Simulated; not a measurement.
# MgZn2O3: from a guess to a relaxed structure

The task: take a trial cell of MgZn2O3 to zero force and stress.

Program: an electronic-structure code. Level of theory: DFT PBE, scalar-relativistic, plane waves, PAW. These are calculated values, not measurements.

**1. The starting structure**

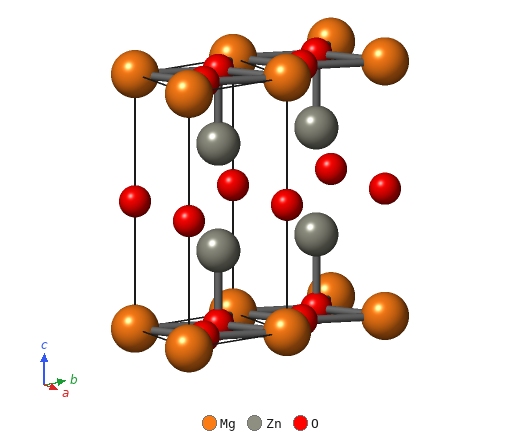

Start, viewed slightly off an axis; magnesium orange, zinc grey, oxygen red. 1×2×1 cells are drawn. Atoms on the faces are drawn again on the opposite ones.

Structure file:

```xyz
6
Lattice="3.7536 0.0000 0.0000 -1.8768 3.2507 0.0000 0.0000 0.0000 6.2601" Properties=species:S:1:pos:R:3 pbc="T T T"
Mg    0.0000    0.0000    0.0000
Zn    0.0000    2.1672    1.8155
Zn    0.0000    2.1672    4.4446
O     1.8768    1.0836    0.0000
O     0.0000    0.0000    3.1300
O     0.0000    2.1672    0.0000
```

Recipe of the guess: random cell by space group and Wyckoff sites (P-6m2, No. 187). Its size is a rough estimate.

**2. Probe: one point on a coarse mesh**

Contents of input.yaml:

```yaml
crystal:
  lattice:
    - [3.75362079, 0.0, 0.0]
    - [-1.8768104, 3.25073096, 0.0]
    - [0.0, 0.0, 6.26005837]
  atoms:
    - { symbol: Mg, position: [0.0, 0.0, 0.0] }
    - { symbol: Zn, position: [0.33333333, 0.66666667, 0.29000986] }
    - { symbol: Zn, position: [0.33333333, 0.66666667, 0.70999014] }
    - { symbol: O, position: [0.66666667, 0.33333333, 0.0] }
    - { symbol: O, position: [0.0, 0.0, 0.5] }
    - { symbol: O, position: [0.33333333, 0.66666667, 0.0] }
basis:
  ecutwfc: 420
kpoints:
  mp_grid: { grid: [6, 6, 4] }
hamiltonian:
  xc: pbe
scf:
  occupations: { method: gaussian, width: 0.1 }
  lower_state_search: "off"
output:
  forces: true
  stress: true
  eigenvalues: true
```

Launch:

```sh
$ dft run input.yaml --threads 1 --pin off --max-ram 2560MiB --backend cpu --events-out ev --progress --plain --runs-dir out
```

Standard output, cut to the lines that bear on the results:

```text
[...]
SCF converged after 9 iterations
Free energy (F): -10259.937958 eV
[...]
E sigma→0 (E₀):  -10259.927356 eV
Entropy (-TS):   -0.021204 eV (-3.534 meV/atom)
Fermi energy:    7.682609 eV
[...]
--- Forces (eV/Å), atoms counted from 1 ---
  atom   1  Mg     0.00000000     0.00000000     0.00000000
  atom   2  Zn    -0.00000000     0.00000000     2.97768505
  atom   3  Zn    -0.00000000     0.00000000    -2.97768505
  atom   4  O      0.00000000     0.00000000     0.00000000
  atom   5  O     -0.00000000     0.00000000     0.00000000
  atom   6  O     -0.00000000     0.00000000     0.00000000
[...]
--- Stress (GPa, compression-positive) ---
        5.563579       0.000000       0.000000
        0.000000       5.563579       0.000000
        0.000000       0.000000       0.486594
  P = ⅓ Tr σ = 3.8713 GPa (38.713 kbar)
--- Band table (eV; the first three rows and the last of 21) ---
[...]
```

Wall time 5.5 s (1 thread of AMD EPYC 7R43 (Zen 3), shared host); peak memory 0.38 GiB.

The probe gives pressure 3.9 GPa, largest force 2.98 eV/Å, gap on this mesh none (metal). A cheap, loose relaxation comes first.

**3. Spin check on a coarse mesh**

input.yaml, as its differences from that of step 2:

```diff
@@ -9,5 +9,5 @@
     - { symbol: Zn, position: [0.33333333, 0.66666667, 0.70999014] }
-    - { symbol: O, position: [0.66666667, 0.33333333, 0.0] }
-    - { symbol: O, position: [0.0, 0.0, 0.5] }
-    - { symbol: O, position: [0.33333333, 0.66666667, 0.0] }
+    - { symbol: O, position: [0.66666667, 0.33333333, 0.0], spin: 1.0 }
+    - { symbol: O, position: [0.0, 0.0, 0.5], spin: 1.0 }
+    - { symbol: O, position: [0.33333333, 0.66666667, 0.0], spin: 1.0 }
 basis:
@@ -25 +25,4 @@
   eigenvalues: true
+  populations: true
+magnetization:
+  spin_polarized: true
```

Launch:

```sh
$ dft run input.yaml --threads 1 --pin off --max-ram 2560MiB --backend cpu --events-out ev --progress --plain --runs-dir out
```

Standard output, cut to the lines that bear on the results:

```text
[...]
SCF converged after 19 iterations
Magnetization: 0.3953 μB (26.1976 up, 25.8024 down)
Absolute magnetization: 0.4333 μB (∫|ρ↑−ρ↓|, with the PAW one-centre terms)
Spin contamination: 0.0098 ħ² per cell (⟨S²⟩ above its minimum at these occupations)
[...]
        0.000000       0.000000       0.063415
  P = ⅓ Tr σ = 3.9568 GPa (39.568 kbar)
--- Band table (eV; the first three rows and the last of 42) ---
[...]
--- Löwdin populations: 6 sites ---
  site symbol       q [e]    m [muB]
     0     Mg      8.5250    -0.0107
     1     Zn     10.8178     0.0063
     2     Zn     10.8178     0.0063
     3      O      7.0761     0.2422
     4      O      7.0615     0.0106
     5      O      7.1254     0.1502
  spilling = 0.011083 (of n_electrons = 52.000000)
```

Run time: 22 s. Hardware: 1 thread of AMD EPYC 7R43 (Zen 3), shared host; peak memory 0.42 GiB.

By site:

| atom | moment in the atom's sphere (μB) | Löwdin electrons |
| --- | --- | --- |
| Mg1 | 0.00 | 8.53 |
| Zn2 | 0.00 | 10.82 |
| Zn3 | 0.00 | 10.82 |
| O4 | 0.23 | 7.08 |
| O5 | 0.01 | 7.06 |
| O6 | 0.14 | 7.13 |

The Löwdin counts miss 0.58 of the 52 electrons, which the atomic orbitals do not span, so they are no charges.

The same cell is solved with trial moments on O. The largest site moment that stays is 0.23 μB and the cell's total 0.40 μB. The workflow keeps spin only above 0.25 μB on a site, so the next run goes without spin, although a moment survived, so a magnetic state may lie a little lower.

(Part 1 of 3 ends here.)
